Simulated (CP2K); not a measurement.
# A workflow on CH4BeO (BeMe(OH))

We compute a geometry optimisation (singlet CH4BeO, MNDO), then energy and forces (doublet CH4BeO+, MNDO), then a structure relaxation (doublet CH4BeO+, MNDO), then energy and gradient (singlet CH4BeO, MNDO) of CH4BeO. 

The results are computed with CP2K 2026.2.

2 further runs of the same task are left out: 2 set aside as unsound or not needed.

## 1. The structure to begin with

CH4BeO has 7 atoms, charge 0, and is taken as a singlet. SMILES: `[CH3][Be][OH]`. The shape comes from GFN2-xTB, which is rough for such elements, and wasn't checked as a minimum. The run starts from this shape.

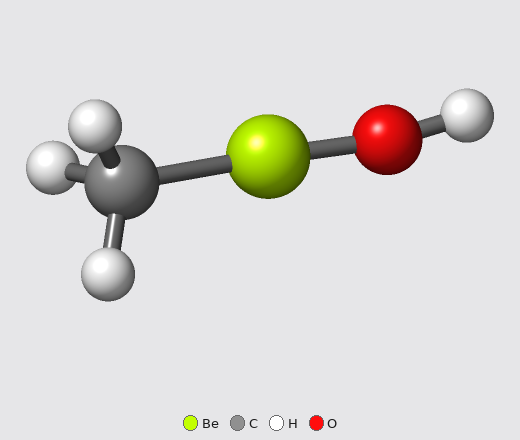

The structure, seen from a chosen angle (beryllium green, carbon grey, hydrogen white, oxygen red).

## 2. A structure relaxation at MNDO (run 1)

The input, molecule.xyz:

```xyz
7

Be    -0.006280    -0.015230    -0.652640
C     -0.078510     0.117290     1.069890
H      0.901910     0.084180     1.539690
H     -0.636430    -0.696800     1.525740
H     -0.541080     1.024400     1.449840
O      0.080980    -0.219140    -2.007930
H      0.279410    -0.294690    -2.924590
```

The input, mol.inp:

```
&GLOBAL
    PROJECT mol
    RUN_TYPE GEO_OPT
    PRINT_LEVEL LOW
&END

&MOTION
    &GEO_OPT
        OPTIMIZER LBFGS
        MAX_ITER 100
        MAX_FORCE 4.5E-04
        RMS_FORCE 3.0E-04
    &END
    &PRINT
        &TRAJECTORY
            &EACH
                GEO_OPT 1
            &END
        &END
        &FORCES ON
            &EACH
                GEO_OPT 1
            &END
        &END
        &RESTART OFF
        &END
        &RESTART_HISTORY OFF
        &END
    &END
&END

&FORCE_EVAL
    METHOD QUICKSTEP
    &DFT
        CHARGE 0
        MULTIPLICITY 1
        &QS
            METHOD MNDO
            EPS_DEFAULT 1.0E-10
            &SE
                &COULOMB
                    CUTOFF [angstrom] 50
                    RC_RANGE [angstrom] 0
                &END
                &EXCHANGE
                    CUTOFF [angstrom] 50
                    RC_RANGE [angstrom] 0
                &END
            &END
        &END
        ! cluster boundary conditions
        &POISSON
            PERIODIC NONE
            POISSON_SOLVER ANALYTIC
        &END
        ! SCF settings
        &SCF
            SCF_GUESS ATOMIC
            EPS_SCF 1.0E-07
            MAX_SCF 150
            &DIAGONALIZATION
                ALGORITHM STANDARD
            &END
            &MIXING
                METHOD DIRECT_P_MIXING
                ALPHA 0.4
            &END
        &END
        ! extra output
        &PRINT
            &MOMENTS
                PERIODIC F
                REFERENCE COM
                MAX_MOMENT 1
            &END
            &MULLIKEN OFF
            &END
            &HIRSHFELD OFF
            &END
        &END
    &END
    ! atoms, cell and kinds
    &SUBSYS
        ! box in angstrom
        &CELL
            ABC [angstrom] 13.5 13.7 16.5
            PERIODIC NONE
        &END
        &TOPOLOGY
            COORD_FILE_NAME molecule.xyz
            COORD_FILE_FORMAT XYZ
            &CENTER_COORDINATES
            &END
        &END
    &END
&END
```

Command:

```bash
$ OMP_NUM_THREADS=1 cp2k.psmp -i mol.inp > mol.out 2>&1
```

The program printed:

```text
CP2K| version string:                                       CP2K version 2026.2
[...]
 GLOBAL| Method name                                                        CP2K
[...]
 GLOBAL| Run type                                                        GEO_OPT
[...]
                             - Atoms:                                          7
[...]
                             - Spherical basis functions:                     16
[...]
 Number of electrons:                                                         16
[...]
     1 P_Mix/Diag. 0.40E+00    0.0     0.78726386       -14.9327061532 -1.49E+01
[...]
  *** SCF run converged in    17 steps ***
[...]
 ENERGY| Total FORCE_EVAL ( QS ) energy [hartree]            -19.716842925361444
[...]
 OPT| Step number                                                              1
[...]
 OPT| Total energy [hartree]                                      -19.7248891675
[...]
 OPT| Step number                                                             14
[...]
 OPT| Total energy [hartree]                                      -19.7273496631
[...]
 OPT| Step number                                                             15
[...]
 OPT| Total energy [hartree]                                      -19.7273527503
[...]
 ***                    GEOMETRY OPTIMIZATION COMPLETED                      ***
[...]
    10 DIIS/Diag.  0.44E-07    0.0     0.00000004       -19.7273527503 -2.42E-13
  *** SCF run converged in    10 steps ***
  Core-core repulsion energy [eV]:                            607.81888355671504
  Core Hamiltonian energy [eV]:                              -870.52573495497529
  Two-electron integral energy [eV]:                         -548.20343352775501
  Electronic energy [eV]:                                   -1144.62745171885285
  Total energy [eV]:                                         -536.80856816213770
  Atomic reference energy [eV]:                               532.56691238424366
  Heat of formation [kcal/mol]:                               -97.81491370243515
[...]
 SE_DIPOLE| Moment [Debye]         -0.09285014       0.19697257       1.64125116
 SE_DIPOLE| Derivative [a.u.]       0.00000000       0.00000000       0.00000000
 ENERGY| Total FORCE_EVAL ( QS ) energy [hartree]            -19.727352750301208
[...]
```

It took 0.82 s on 1 thread of Arm Neoverse N1, shared host; peak memory 0.14 GiB.

Steps, from the record of the run:

```tsv
step	energy from the first frame kept (eV)	largest force (eV/Å)
1	0.0000	1.8178
2	-0.0316	0.6552
3	-0.0458	0.4709
4	-0.0532	0.3120
5	-0.0590	0.1828
6	-0.0609	0.1162
7	-0.0627	0.1314
8	-0.0632	0.1532
9	-0.0637	0.0664
10	-0.0640	0.0678
11	-0.0647	0.1479
12	-0.0660	0.1658
13	-0.0663	0.2389
14	-0.0670	0.0368
15	-0.0670	0.0231
16	-0.0670	0.0231
```

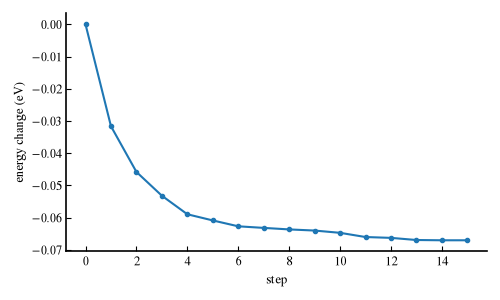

Energy along the run.

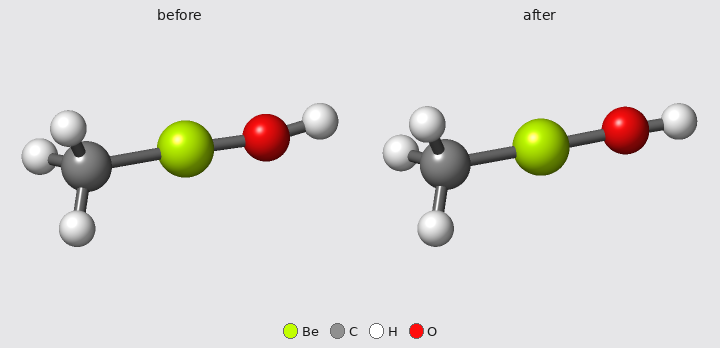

Before and after, at one scale.

After the run. Bond lengths: Be1–C2 1.662 Å, Be1–O6 1.462 Å, C2–H3 1.115 Å, C2–H4 1.114 Å, C2–H5 1.114 Å, O6–H7 0.917 Å. Angles: C2–Be1–O6 178.6°, Be1–C2–H3 111.0°, Be1–C2–H4 112.2°, Be1–C2–H5 112.5°, Be1–O6–H7 178.0°, H3–C2–H4 107.0°, H3–C2–H5 107.0°, H4–C2–H5 106.9°.

## 3. The doublet cation: energy and gradient at MNDO (run 2)

The input, molecule.xyz:

```xyz
7

Be     6.636260     6.642306     8.364653
C      6.537133     6.789732    10.017481
H      7.550377     6.770912    10.481656
H      5.952314     5.962094    10.480106
H      6.053345     7.742684    10.331283
O      6.758038     6.506161     6.914344
H      6.833354     6.389520     6.007627
```

The input, mol.inp:

```
&FORCE_EVAL
 METHOD Quickstep
 &DFT
  CHARGE 1
  MULTIPLICITY 2
  LSD T
  &QS
   METHOD MNDO
   EPS_DEFAULT 1.0E-10
   &SE
    &COULOMB
     CUTOFF [angstrom] 50
     RC_RANGE [angstrom] 0
    &END COULOMB
    &EXCHANGE
     CUTOFF [angstrom] 50
     RC_RANGE [angstrom] 0
    &END EXCHANGE
   &END SE
  &END QS
  &POISSON
   PERIODIC NONE
   POISSON_SOLVER ANALYTIC
  &END POISSON
  &SCF
   SCF_GUESS ATOMIC
   EPS_SCF 1.0E-07
   MAX_SCF 150
   &DIAGONALIZATION
    ALGORITHM STANDARD
   &END DIAGONALIZATION
   &MIXING
    METHOD DIRECT_P_MIXING
    ALPHA 0.4
   &END MIXING
  &END SCF
  &PRINT
   &MOMENTS
    PERIODIC F
    REFERENCE COM
    MAX_MOMENT 1
   &END MOMENTS
   &MO ON
    ENERGIES T
    OCCUPATION_NUMBERS T
    NDIGITS 6
    &EACH
     QS_SCF 0
    &END EACH
    ADD_LAST NUMERIC
   &END MO
   &HIRSHFELD OFF
   &END HIRSHFELD
  &END PRINT
 &END DFT
 &SUBSYS
  &CELL
   ABC 13.6 13.8 16.5
   PERIODIC NONE
  &END CELL
  &TOPOLOGY
   COORD_FILE_NAME molecule.xyz
   COORD_FILE_FORMAT XYZ
   &CENTER_COORDINATES
   &END CENTER_COORDINATES
  &END TOPOLOGY
 &END SUBSYS
 &PRINT
  &FORCES ON
  &END FORCES
 &END PRINT
&END FORCE_EVAL

&GLOBAL
 PROJECT mol
 RUN_TYPE ENERGY_FORCE
 PRINT_LEVEL MEDIUM
&END GLOBAL
```

Command:

```bash
$ OMP_NUM_THREADS=1 cp2k.psmp -i mol.inp -o mol.out
```

The program printed:

```text
CP2K| version string:                                       CP2K version 2026.2
[...]
 GLOBAL| Method name                                                        CP2K
[...]
 GLOBAL| Run type                                                   ENERGY_FORCE
[...]
                             - Atoms:                                          7
[...]
                             - Spherical basis functions:                     16
[...]
 Number of electrons:                                                          8
[...]
     1 P_Mix/Diag. 0.40E+00    0.0     0.46437262       -14.5932254912 -1.46E+01
[...]
    24 DIIS/Diag.  0.77E-07    0.0     0.00000005       -19.3334507908 -4.19E-13
  *** SCF run converged in    24 steps ***
  Core-core repulsion energy [eV]:                            607.81891292400076
  Core Hamiltonian energy [eV]:                              -848.13248189257808
  Two-electron integral energy [eV]:                         -571.55276354533282
  Electronic energy [eV]:                                   -1133.90886366524455
  Total energy [eV]:                                         -526.08995074124368
  Atomic reference energy [eV]:                               532.56691238424366
  Heat of formation [kcal/mol]:                               149.36229560772281
[...]
 SE_DIPOLE| Moment [Debye]          0.31600825      -0.34800984      -4.24221636
 SE_DIPOLE| Derivative [a.u.]       0.00000000       0.00000000       0.00000000
 ENERGY| Total FORCE_EVAL ( QS ) energy [hartree]            -19.333450790834696
 FORCES| Atomic forces [hartree/bohr]
 FORCES|   Atom     x               y               z               |f|
 FORCES|      1  5.36499976E-03 -5.84450396E-03 -6.64376058E-02   6.69096175E-02
 FORCES|      2 -5.94607703E-03  9.00987601E-03  1.03703084E-01   1.04263433E-01
 FORCES|      3  2.12536240E-02 -3.04160309E-03 -2.21939293E-02   3.08794168E-02
 FORCES|      4 -9.85333478E-03 -1.81775208E-02 -2.20281148E-02   3.02117247E-02
 FORCES|      5 -7.96667183E-03  1.53375543E-02 -2.48909010E-02   3.03028940E-02
 FORCES|      6 -3.38618880E-03  3.11927572E-03  3.95270680E-02   3.97942867E-02
 FORCES|      7  5.33648699E-04 -4.03078226E-04 -7.67960136E-03   7.70866590E-03
 FORCES| Sum     1.59594560E-16 -1.31838984E-16  5.82867088E-16
 FORCES| Total atomic force                                       6.18535353E-16
[...]
```

Run time: 0.46 s. Hardware: 1 thread of Arm Neoverse N1, shared host; peak memory 0.13 GiB.

## 4. The doublet cation: a structure relaxation at MNDO (run 3)

molecule.xyz is that of step 3.

The input, run.inp:

```
&GLOBAL
    PROJECT run
    RUN_TYPE GEO_OPT
    PRINT_LEVEL LOW
&END GLOBAL

&MOTION
    &GEO_OPT
        OPTIMIZER LBFGS
        MAX_ITER 100
        MAX_FORCE 4.5E-04
        RMS_FORCE 3.0E-04
    &END GEO_OPT
    &PRINT
        &TRAJECTORY
            &EACH
                GEO_OPT 1
            &END EACH
        &END TRAJECTORY
        &FORCES ON
            &EACH
                GEO_OPT 1
            &END EACH
        &END FORCES
        &RESTART OFF
        &END RESTART
        &RESTART_HISTORY OFF
        &END RESTART_HISTORY
    &END PRINT
&END MOTION

&FORCE_EVAL
    METHOD Quickstep
    &DFT
        CHARGE 1
        MULTIPLICITY 2
        LSD T
        &QS
            METHOD MNDO
            EPS_DEFAULT 1.0E-10
            &SE
                &COULOMB
                    CUTOFF [angstrom] 50
                    RC_RANGE [angstrom] 0
                &END COULOMB
                &EXCHANGE
                    CUTOFF [angstrom] 50
                    RC_RANGE [angstrom] 0
                &END EXCHANGE
            &END SE
        &END QS
        &POISSON
            PERIODIC NONE
            POISSON_SOLVER ANALYTIC
        &END POISSON
        &SCF
            SCF_GUESS ATOMIC
            EPS_SCF 1.0E-07
            MAX_SCF 150
            &DIAGONALIZATION
                ALGORITHM STANDARD
            &END DIAGONALIZATION
            &MIXING
                METHOD DIRECT_P_MIXING
                ALPHA 0.4
            &END MIXING
        &END SCF
        &PRINT
            &MOMENTS
                PERIODIC F
                REFERENCE COM
                MAX_MOMENT 1
            &END MOMENTS
            &MULLIKEN OFF
            &END MULLIKEN
            &HIRSHFELD OFF
            &END HIRSHFELD
        &END PRINT
    &END DFT
    &SUBSYS
        &CELL
            ABC 13.6 13.8 16.5
            PERIODIC NONE
        &END CELL
        &TOPOLOGY
            COORD_FILE_NAME molecule.xyz
            COORD_FILE_FORMAT XYZ
            &CENTER_COORDINATES
            &END CENTER_COORDINATES
        &END TOPOLOGY
    &END SUBSYS
&END FORCE_EVAL
```

Command:

```bash
$ OMP_NUM_THREADS=1 cp2k.psmp run.inp > run.out
```

The program printed:

```text
CP2K| version string:                                       CP2K version 2026.2
[...]
 GLOBAL| Method name                                                        CP2K
[...]
 GLOBAL| Run type                                                        GEO_OPT
[...]
                             - Atoms:                                          7
[...]
                             - Spherical basis functions:                     16
[...]
 Number of electrons:                                                          8
[...]
     1 P_Mix/Diag. 0.40E+00    0.0     0.46437262       -14.5932254912 -1.46E+01
[...]
  *** SCF run converged in    24 steps ***
[...]
 ENERGY| Total FORCE_EVAL ( QS ) energy [hartree]            -19.333450790834696
[...]
 OPT| Step number                                                              1
[...]
 OPT| Total energy [hartree]                                      -19.3487648408
[...]
 OPT| Step number                                                             70
[...]
 OPT| Total energy [hartree]                                      -19.3639657254
[...]
 OPT| Step number                                                             71
[...]
 OPT| Total energy [hartree]                                      -19.3639666889
[...]
 ***                    GEOMETRY OPTIMIZATION COMPLETED                      ***
[...]
    13 DIIS/Diag.  0.77E-07    0.0     0.00000010       -19.3639666889  4.97E-14
  *** SCF run converged in    13 steps ***
  Core-core repulsion energy [eV]:                            607.84797487804587
  Core Hamiltonian energy [eV]:                              -847.69679347411125
  Two-electron integral energy [eV]:                         -574.14302392328636
  Electronic energy [eV]:                                   -1134.76830543575443
  Total energy [eV]:                                         -526.92033055770855
  Atomic reference energy [eV]:                               532.56691238424366
  Heat of formation [kcal/mol]:                               130.21328061431720
[...]
 SE_DIPOLE| Moment [Debye]          0.05438145      -0.01681142      -3.34945807
 SE_DIPOLE| Derivative [a.u.]       0.00000000       0.00000000       0.00000000
 ENERGY| Total FORCE_EVAL ( QS ) energy [hartree]            -19.363966688917685
[...]
```

Wall time 4.5 s (1 thread of Arm Neoverse N1, shared host); peak memory 0.14 GiB.

Steps, from the record of the run:

```tsv
step	energy from the first frame kept (eV)	largest force (eV/Å)
1	0.0000	3.8891
4	-0.2940	0.6225
7	-0.3429	0.1753
10	-0.3449	0.0273
13	-0.3456	0.1038
16	-0.3485	0.1667
19	-0.3558	0.1694
22	-0.3583	0.1349
25	-0.3623	0.2232
28	-0.3662	0.0850
31	-0.3688	0.1199
34	-0.3709	0.0570
37	-0.3716	0.0931
40	-0.3733	0.1125
43	-0.3765	0.1397
46	-0.3839	0.2067
49	-0.3931	0.1585
52	-0.4019	0.3193
55	-0.4089	0.0810
58	-0.4108	0.0624
61	-0.4120	0.0446
64	-0.4130	0.0716
67	-0.4135	0.0240
70	-0.4136	0.0305
72	-0.4137	0.0173
```

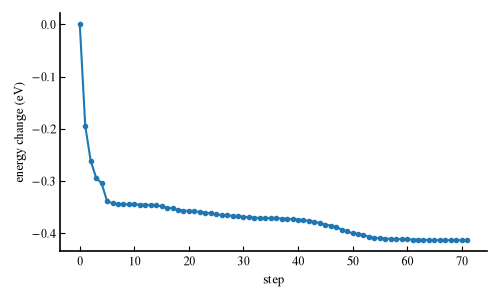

Energy along the run.

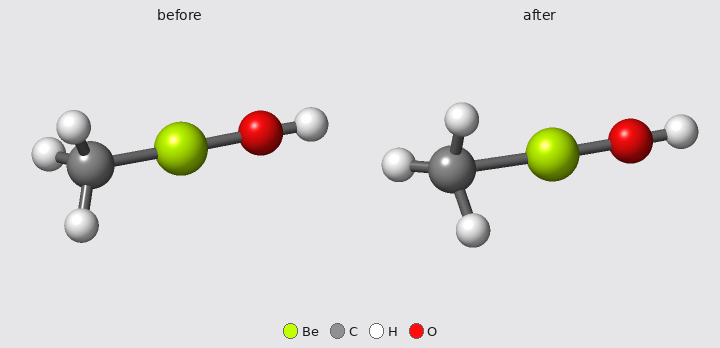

Before and after, at one scale.

After the run. Bond lengths: Be1–C2 1.794 Å, Be1–O6 1.420 Å, C2–H3 1.132 Å, C2–H4 1.133 Å, C2–H5 1.093 Å, O6–H7 0.925 Å. Angles: C2–Be1–O6 176.1°, Be1–C2–H3 81.6°, Be1–C2–H4 81.0°, Be1–C2–H5 136.1°, Be1–O6–H7 179.0°, H3–C2–H4 126.1°, H3–C2–H5 113.9°, H4–C2–H5 113.9°.

## 5. Energy and forces at MNDO (run 4)

The input, molecule.xyz:

```xyz
7

Be     6.726220     6.623950     8.409754
C      6.535176     6.951889    10.162950
H      7.666262     6.971016    10.114341
H      5.878543     6.031714    10.082292
H      6.105094     7.751149    10.772355
O      6.838343     6.451762     7.004997
H      6.911763     6.355207     6.087972
```

The input, qs.inp:

```
&GLOBAL
   PROJECT_NAME qs
   RUN_TYPE ENERGY_FORCE
   PRINT_LEVEL MEDIUM
&END GLOBAL

&FORCE_EVAL
   METHOD QUICKSTEP
   &DFT
      &QS
         METHOD MNDO
         EPS_DEFAULT 1.0E-10
         &SE
            &COULOMB
               CUTOFF [angstrom] 50
               RC_RANGE [angstrom] 0
            &END COULOMB
            &EXCHANGE
               CUTOFF [angstrom] 50
               RC_RANGE [angstrom] 0
            &END EXCHANGE
         &END SE
      &END QS
      &POISSON
         PERIODIC NONE
         POISSON_SOLVER ANALYTIC
      &END POISSON
      &SCF
         SCF_GUESS ATOMIC
         EPS_SCF 1.0E-07
         MAX_SCF 150
         &DIAGONALIZATION
            ALGORITHM STANDARD
         &END DIAGONALIZATION
         &MIXING
            METHOD DIRECT_P_MIXING
            ALPHA 0.4
         &END MIXING
      &END SCF
      &PRINT
         &MOMENTS
            PERIODIC F
            REFERENCE COM
            MAX_MOMENT 1
         &END MOMENTS
         &MO ON
            ENERGIES T
            OCCUPATION_NUMBERS T
            NDIGITS 6
            &EACH
               QS_SCF 0
            &END EACH
            ADD_LAST NUMERIC
         &END MO
         &HIRSHFELD OFF
         &END HIRSHFELD
      &END PRINT
   &END DFT
   &SUBSYS
      &CELL
         ABC 13.8 13.7 16.7
         PERIODIC NONE
      &END CELL
      &TOPOLOGY
         COORD_FILE_NAME molecule.xyz
         COORD_FILE_FORMAT XYZ
         &CENTER_COORDINATES
         &END CENTER_COORDINATES
      &END TOPOLOGY
   &END SUBSYS
   &PRINT
      &FORCES ON
      &END FORCES
   &END PRINT
&END FORCE_EVAL
```

Command:

```bash
$ OMP_NUM_THREADS=1 cp2k.psmp -i qs.inp > qs.out 2>&1
```

The program printed:

```text
CP2K| version string:                                       CP2K version 2026.2
[...]
 GLOBAL| Method name                                                        CP2K
[...]
 GLOBAL| Run type                                                   ENERGY_FORCE
[...]
                             - Atoms:                                          7
[...]
                             - Spherical basis functions:                     16
[...]
 Number of electrons:                                                         16
[...]
     1 P_Mix/Diag. 0.40E+00    0.0     0.81582807       -15.0085471985 -1.50E+01
[...]
    17 DIIS/Diag.  0.11E-06    0.0     0.00000010       -19.6790013999 -2.34E-13
  *** SCF run converged in    17 steps ***
  Core-core repulsion energy [eV]:                            607.84795814922484
  Core Hamiltonian energy [eV]:                              -870.42748223200419
  Two-electron integral energy [eV]:                         -545.82667384494584
  Electronic energy [eV]:                                   -1143.34081915447723
  Total energy [eV]:                                         -535.49286100525228
  Atomic reference energy [eV]:                               532.56691238424366
  Heat of formation [kcal/mol]:                               -67.47398347440142
[...]
 SE_DIPOLE| Moment [Debye]         -0.49257149       0.88791992       1.99344418
 SE_DIPOLE| Derivative [a.u.]       0.00000000       0.00000000       0.00000000
 ENERGY| Total FORCE_EVAL ( QS ) energy [hartree]            -19.679001399858322
 FORCES| Atomic forces [hartree/bohr]
 FORCES|   Atom     x               y               z               |f|
 FORCES|      1 -1.82256596E-02  3.41557011E-02  6.01163111E-02   7.15035485E-02
 FORCES|      2  1.59069397E-03 -1.08295658E-03 -9.04411617E-02   9.04616318E-02
 FORCES|      3 -7.73061274E-03 -1.66918924E-02  3.16784918E-02   3.66320691E-02
 FORCES|      4  1.72706108E-02 -3.60100655E-03  3.26311539E-02   3.70949249E-02
 FORCES|      5  2.56960469E-03 -4.95591641E-03 -2.92779294E-03   6.30364556E-03
 FORCES|      6  4.64475162E-03 -7.41256893E-03 -3.90580211E-02   4.00256032E-02
 FORCES|      7 -1.19388707E-04 -4.11360204E-04  8.00101901E-03   8.01247628E-03
 FORCES| Sum     2.42861287E-17  4.85722573E-17  0.00000000E+00
 FORCES| Total atomic force                                       5.43054346E-17
[...]
```

It took 0.42 s on 1 thread of Arm Neoverse N1, shared host; peak memory 0.13 GiB.

## 6. What came out

| quantity | value |
| --- | --- |
| run 1, MNDO: total energy at the end | -19.72735 Eh |
| run 1, MNDO: dipole moment | 1.66 D |
| run 1, MNDO: heat of formation | -97.8 kcal/mol |
| doublet cation, run 2: total energy | -19.33345 Eh |
| doublet cation, run 2: HOMO energy (highest over α and β) | -17.64 eV |
| doublet cation, run 2: heat of formation at this unrelaxed shape | 149.4 kcal/mol |
| doublet cation, run 2: largest force on an atom | 5.361 eV/Å |
| doublet cation, run 3: total energy at the end | -19.36397 Eh |
| doublet cation, run 3: heat of formation | 130.2 kcal/mol |
| run 4, MNDO: total energy | -19.67900 Eh |
| run 4, MNDO: dipole moment | 2.24 D |
| run 4, MNDO: HOMO energy | -8.99 eV |
| run 4, MNDO: heat of formation at this unrelaxed shape | -67.5 kcal/mol |
| run 4, MNDO: largest force on an atom | 4.652 eV/Å |
| adiabatic ionisation energy (to the doublet cation, no zero-point term) | 9.888 eV |

In words: The adiabatic ionisation energy (to the doublet cation, no zero-point term) is 9.89 eV (228 kcal/mol). The largest force (run 4, MNDO) is 4.65 eV/Å: the shape isn't a stationary point for this species at this level. The optimisation (run 1, MNDO) took 15 steps. The optimisation (doublet cation, run 3) took 71 steps.
